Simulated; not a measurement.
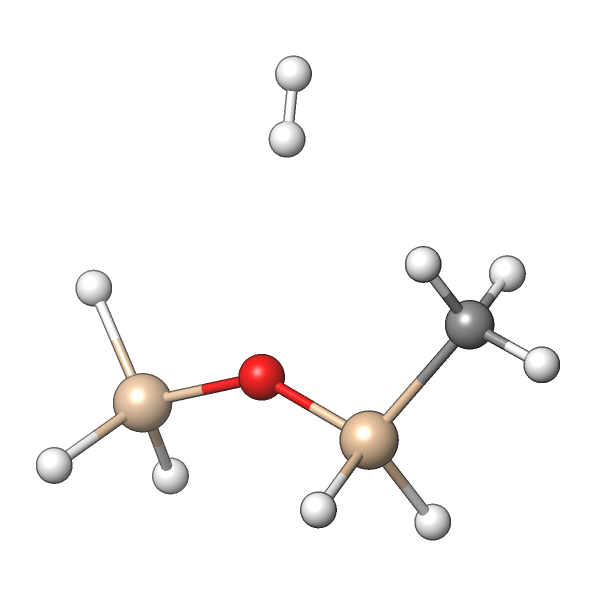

A ball-and-stick model of a molecule. Every bond is drawn as one stick, whatever its order. Colours: silicon light orange, hydrogen white, carbon grey, oxygen red.

The geometry was computed by an optimisation with PBE0-D4/def2-TZVP.

> Count the atoms of each element.

CH10OSi2, 14 atoms: 1 carbon, 10 hydrogen, 1 oxygen and 2 silicon. Judged by distances it falls into 2 fragments: CH8OSi2, H2.

> Count the bonded pairs by element.

5 Si–H, 3 C–H, 2 O–Si, 1 C–Si, 1 H–H. Sticks follow a distance rule.

The PBE0-D4/def2-TZVP run behind this (14 atoms in its input) needed 2 min of wall time on 8 threads of Arm Neoverse V1. The host was shared, and the program was a development build.
